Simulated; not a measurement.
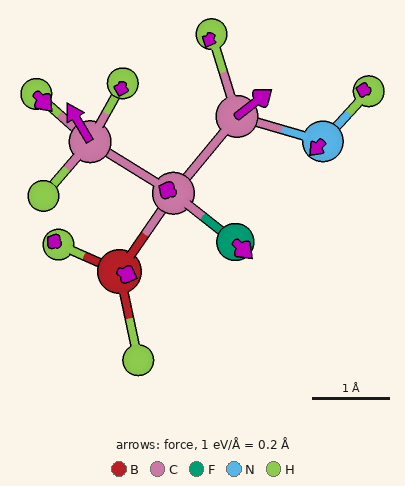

Starting geometry of C3H7BFN with the computed forces as purple arrows. Style: ball-and-stick. Shown at a tilt.

The run was meant to prepare an end point of a later path (torsion) calculation, from a guessed geometry; whether the relaxed structure still is that end point isn't judged here.

All numbers below come from an electronic-structure code, RKS PBE0/6-31G.

The input:
```yaml
crystal:
  periodic: [false, false, false]
  atoms:
    - { symbol: B, position_ang: [-1.2102, -1.0829, -0.1119] }
    - { symbol: C, position_ang: [-0.0174, -0.0793, -0.4203] }
    - { symbol: C, position_ang: [-0.14694, 0.33189, -1.86008] }
    - { symbol: F, position_ang: [-0.10457, 1.09594, 0.31861] }
    - { symbol: C, position_ang: [1.31561, -0.70094, -0.15895] }
    - { symbol: "N", position_ang: [1.73459, -0.93245, 1.04866] }
    - { symbol: H, position_ang: [-1.3558, -2.0415, -0.7274] }
    - { symbol: H, position_ang: [-2.0106, -0.7534, 0.7073] }
    - { symbol: H, position_ang: [-0.02013, -0.57615, -2.57759] }
    - { symbol: H, position_ang: [0.68536, 1.03736, -2.16213] }
    - { symbol: H, position_ang: [-1.10359, 0.81662, -2.07797] }
    - { symbol: H, position_ang: [1.99448, -0.98904, -1.011] }
    - { symbol: H, position_ang: [2.64024, -1.37769, 1.27783] }
basis:
  gaussian: { orbitals: "6-31G" }
hamiltonian:
  xc: pbe0
relax:
  f_tol: 0.015
  max_steps: 40
output:
  orbitals: {}
```

Launched with:
```bash
dft run input.yaml --threads 1 --pin off --max-ram 2048MiB --backend cpu --events-out ev --progress --plain --runs-dir out
```

### Is this structure relaxed? If not, where do the atoms go?

It isn't relaxed: the largest force vector, on C5, is 3.55 eV/Å. The final displacements have little in common with the starting forces (cosine between the two patterns 0.10). The energy falls by 1.140 eV in 24 accepted moves (25 points after the start). Largest force component: 2.9 eV/Å at the start, 0.011 eV/Å at the end. The line search rejected the trial step at point 19 of the run, counted from 0. The largest move after the best rigid fit is that of H13, 1.42 Å. By element the largest moves are H 1.42 Å, N 1.11 Å, B 0.66 Å, F 0.48 Å, C 0.33 Å. Near-neighbour distances that change, for instance: B1–N6 3.169 → 1.660 Å, B1–C5 2.555 → 2.175 Å, B1–C2 1.589 → 1.672 Å, C3–H9 1.164 → 1.094 Å. New bonds form: B1–N6 (3.17 → 1.66 Å). Bond angles that change, for instance: B1–C2–C5 111.9° → 86.0°, C2–C5–N6 121.6° → 99.5°, B1–C2–C3 107.1° → 119.7°. Among other motions, torsion angles change about C2–C5 by about 75°.

The PBE0/6-31G relaxation behind this (13 atoms in its input) took 3.3 min on one thread of Arm Neoverse N1, with a peak memory of 0.17 GiB. The host was shared, and the program was a development build.
